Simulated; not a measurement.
CH₇NOSi: several calculations on one system

Part 1: Relaxation

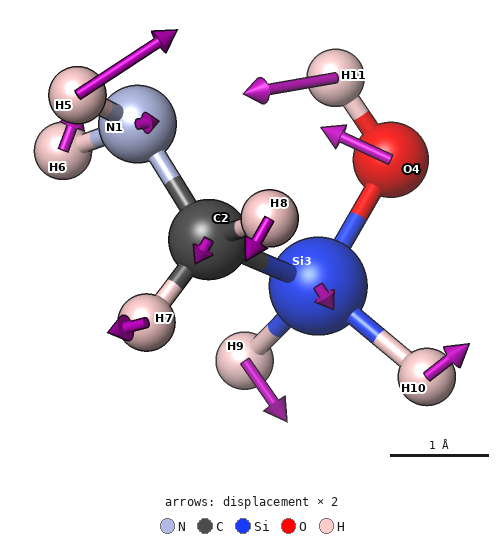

This is a relaxation of CH7NOSi. The starting structure is drawn; purple arrows show the displacements, magnified 2 times. The two geometries are superimposed by the best rigid fit.

A ball-and-stick model, seen from a free direction.

The run was meant to prepare an end point of a later path (torsion) calculation, from a guessed geometry; whether the relaxed structure still is that end point isn't judged here.

All numbers below come from RKS PBE-D4/6-31G. Settings: no spin polarisation; force threshold 0.015 eV/Å; at most 40 steps.

Atoms of which element are displaced furthest, and by how much?

Answer. Hydrogen: up to 0.63 Å, against 0.40 Å for oxygen.

What happened in the run?

Answer. The largest move after the best rigid fit is that of H5, 0.63 Å. Largest moves by element: H 0.63 Å, O 0.40 Å, Si 0.15 Å, C 0.15 Å, N 0.13 Å. Some distances before and after: Si3–O4 1.631 → 1.748 Å, C2–Si3 1.866 → 1.963 Å, N1–H6 1.077 → 1.023 Å, N1–C2 1.437 → 1.488 Å. Bond angles that change, for instance: C2–Si3–O4 112.1° → 99.6°, H5–N1–H6 99.7° → 110.9°, Si3–O4–H11 111.1° → 103.4°. Among other motions, groups turn about Si3–O4 by about 20°. The energy falls by 0.619 eV in 11 accepted moves (12 points after the start). Largest force component: 3.8 eV/Å at the start, 0.011 eV/Å at the end. The line search rejected the trial step at point 10 of the run, counted from 0.

Part 2: Relaxation

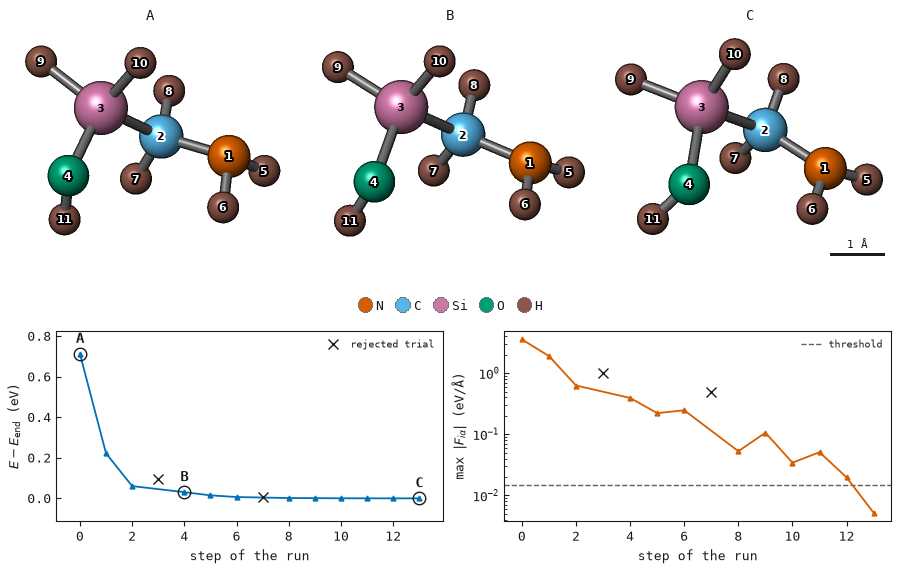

Frames of a relaxation of CH7NOSi, marked on the history of the run. The picture is a ball-and-stick view, seen from a free direction.

The run was meant to prepare an end point of a later path (torsion) calculation, from a guessed geometry; whether the relaxed structure still is that end point isn't judged here.

Level of theory: RKS PBE-D4/6-31G. Settings: no spin polarisation; force threshold 0.015 eV/Å; at most 40 steps.

Describe the path.

Answer. Over 11 accepted moves (13 points after the start) the energy falls by 0.712 eV. Largest force component: 3.6 eV/Å at the start, 0.0052 eV/Å at the end. The line search rejected the trial steps at points 3, 7 of the run, counted from 0. The atom that moves furthest after the best rigid fit is H7 (0.51 Å). Largest moves by element: H 0.51 Å, O 0.43 Å, N 0.26 Å, C 0.19 Å, Si 0.06 Å. Among the contacts that change: Si3–O4 1.631 → 1.761 Å, N1–H6 1.077 → 1.019 Å, C2–Si3 1.866 → 1.925 Å, N1–H5 1.069 → 1.018 Å. Among the angles between lasting bonds that change: H5–N1–H6 99.7° → 114.2°, C2–N1–H5 109.2° → 117.1°, Si3–O4–H11 111.1° → 118.9°. Among other motions, groups turn about Si3–O4 by about 55°, C2–Si3 by about 30°. Cost: 40 s on 1 thread of Arm Neoverse V2 (shared host), peak memory 0.15 GiB. From step 0 to 4: H11 moves most (0.35 Å), energy −0.682 eV. From step 4 to 13: O and H atoms move most (0.28 Å), energy −0.030 eV.

Part 3: Path

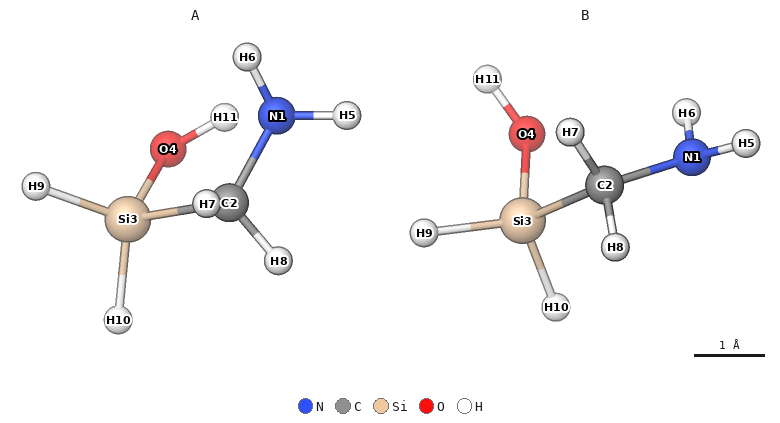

The two relaxed end points of a path for CH7NOSi. Style: ball-and-stick. Shown from a free direction.

Level of theory: RKS PBE-D4/6-31G.

The input:
```yaml
crystal:
  periodic: [false, false, false]
  atoms:
    - { symbol: "N", position_ang: [-0.93513, -0.06385, -1.02931] }
    - { symbol: C, position_ang: [0.257296, 0.677343, -0.537053] }
    - { symbol: Si, position_ang: [0.706499, -0.151977, 1.184054] }
    - { symbol: O, position_ang: [-0.116461, -1.682171, 0.993465] }
    - { symbol: H, position_ang: [-0.977417, -0.173886, -2.044842] }
    - { symbol: H, position_ang: [-1.821361, 0.294735, -0.664118] }
    - { symbol: H, position_ang: [0.121992, 1.774236, -0.479116] }
    - { symbol: H, position_ang: [1.093705, 0.483776, -1.229804] }
    - { symbol: H, position_ang: [0.17418, 0.663363, 2.352701] }
    - { symbol: H, position_ang: [2.20517, -0.318033, 1.345437] }
    - { symbol: H, position_ang: [-0.642972, -1.560435, 0.129386] }
basis:
  gaussian: { orbitals: "6-31G" }
hamiltonian:
  xc: pbe
  dispersion: d4
neb:
  order_check: false
  images: 5
  f_tol: 0.05
  max_iterations: 60
  initial_path: idpp
  final_atoms:
    - { symbol: "N", position_ang: [-0.35495148, -0.0775957, -1.56528963] }
    - { symbol: C, position_ang: [0.077518, 0.84094598, -0.51762764] }
    - { symbol: Si, position_ang: [0.67697222, -0.23565764, 0.96069354] }
    - { symbol: O, position_ang: [-0.53511152, -1.47661614, 1.26386864] }
    - { symbol: H, position_ang: [-0.60300764, 0.32887518, -2.46491085] }
    - { symbol: H, position_ang: [-0.9723206, -0.82951845, -1.26301643] }
    - { symbol: H, position_ang: [-0.68421253, 1.58036312, -0.16428581] }
    - { symbol: H, position_ang: [0.94773976, 1.43237508, -0.86404155] }
    - { symbol: H, position_ang: [0.8940414, 0.63715503, 2.19539069] }
    - { symbol: H, position_ang: [1.92634486, -1.00049208, 0.61111063] }
    - { symbol: H, position_ang: [-1.30751148, -1.25673339, 1.82890842] }
```

Command:
```bash
dft run input.yaml --threads 1 --pin off --max-ram 2048MiB --backend cpu --events-out ev --progress --plain --runs-dir out
```

What barrier does the band find between them, and by what path?

Forward barrier 23.6 kJ/mol, backward barrier 9.6 kJ/mol, with image 3 at the top; the reaction energy is +14.0 kJ/mol. The motion is a rotation about the C2–Si3 bond by about 70°, with a turn of about 30° about N1–C2, with a turn of about 75° about Si3–O4. No bond forms or breaks between the ends. Bond angles that change up to the highest image, for instance: Si3–O4–H11 103.4° → 120.5°, C2–Si3–O4 99.6° → 112.5°. The band converged in 19 iterations. The largest component of the band force went from 0.94 to 0.037 eV/Å. The climbing image converged on the top of the path. Its vibrational analysis gives one imaginary mode (329i cm⁻¹), as a transition state must have.

Energies of the converged images:

```json
{"image": "0", "path (Å)": "0.00", "E (kJ/mol)": "0.0"}
{"image": "1", "path (Å)": "1.52", "E (kJ/mol)": "1.4"}
{"image": "2", "path (Å)": "3.05", "E (kJ/mol)": "10.2"}
{"image": "3", "path (Å)": "4.57", "E (kJ/mol)": "23.6"}
{"image": "4", "path (Å)": "4.87", "E (kJ/mol)": "20.3"}
{"image": "5", "path (Å)": "5.18", "E (kJ/mol)": "15.4"}
{"image": "6", "path (Å)": "5.48", "E (kJ/mol)": "14.0"}
```

The geometry at the top of the path:

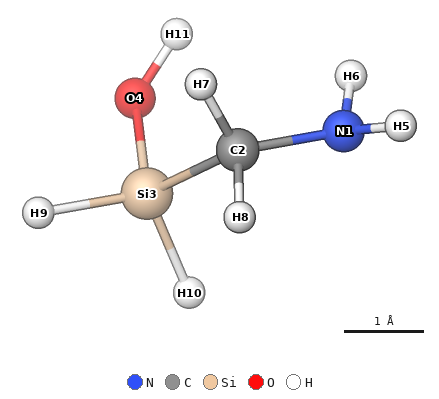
